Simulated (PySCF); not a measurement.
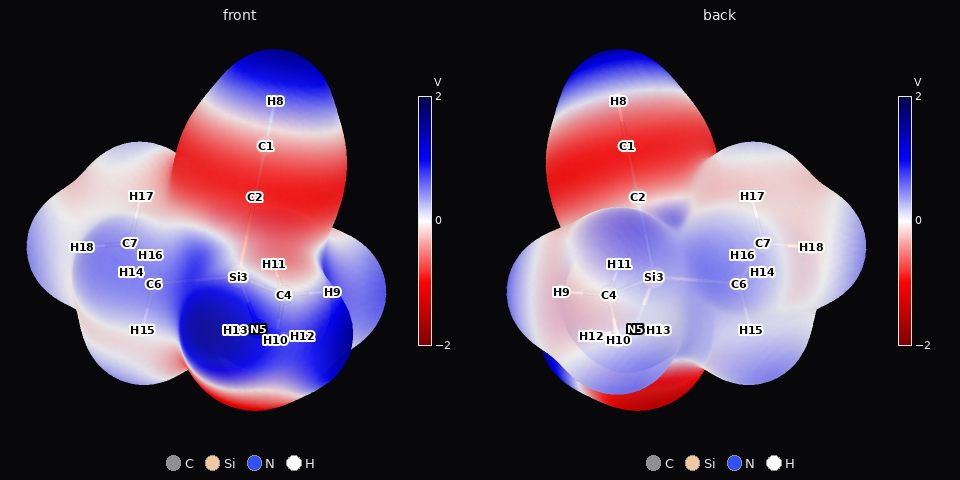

The picture shows: C₅H₁₁NSi. The electrostatic potential painted on the density surface at 0.002 e/bohr³, seen from the front and from behind; red is negative and blue positive.

Geometry: GFN2-xTB.

Theory: PBE0/pcSseg-1, SCF density, gas phase, non-relativistic (PySCF).

Input

```
{"job": {"kind": "nmr", "xc": "PBE0", "basis": "pcSseg-1"}, "charge": 0, "multiplicity": 1}
C     -0.766762     2.910437     0.384179
C     -0.224901     1.843893     0.262562
Si     0.627243     0.191859     0.082213
C      0.975924    -0.072507    -1.765892
N      2.141955     0.066634     0.908573
C     -0.517027    -1.129701     0.840379
C     -1.870718    -1.213808     0.145934
H     -1.244410     3.843090     0.486041
H      1.650509     0.686985    -2.148268
H      1.430500    -1.041168    -1.947311
H      0.061381    -0.018147    -2.347460
H      2.922794     0.604874     0.570434
H      2.148720     0.052557     1.915414
H     -0.675659    -0.911020     1.897516
H     -0.032097    -2.105554     0.796767
H     -1.747783    -1.488659    -0.899263
H     -2.380880    -0.253701     0.186510
H     -2.507548    -1.959749     0.620016
```

Run with:

```sh
OMP_NUM_THREADS=1 python probes_run.py task.json out
```

### Where is the surface potential most negative and most positive?

The most negative region (about −1.4 V, or −32 kcal/mol for a unit charge) lies over N5, the most positive (about +1.5 V, or +35 kcal/mol for a unit charge) over H8, H12 and H13. N5 is a likely acceptor of a hydrogen bond.

Cost: the PBE0/pcSseg-1 NMR shielding run behind this (18 atoms in its input) took 64 s of wall time on one thread of Arm Neoverse N1, with a peak memory of 0.83 GiB. The host was shared, so the time is rough.
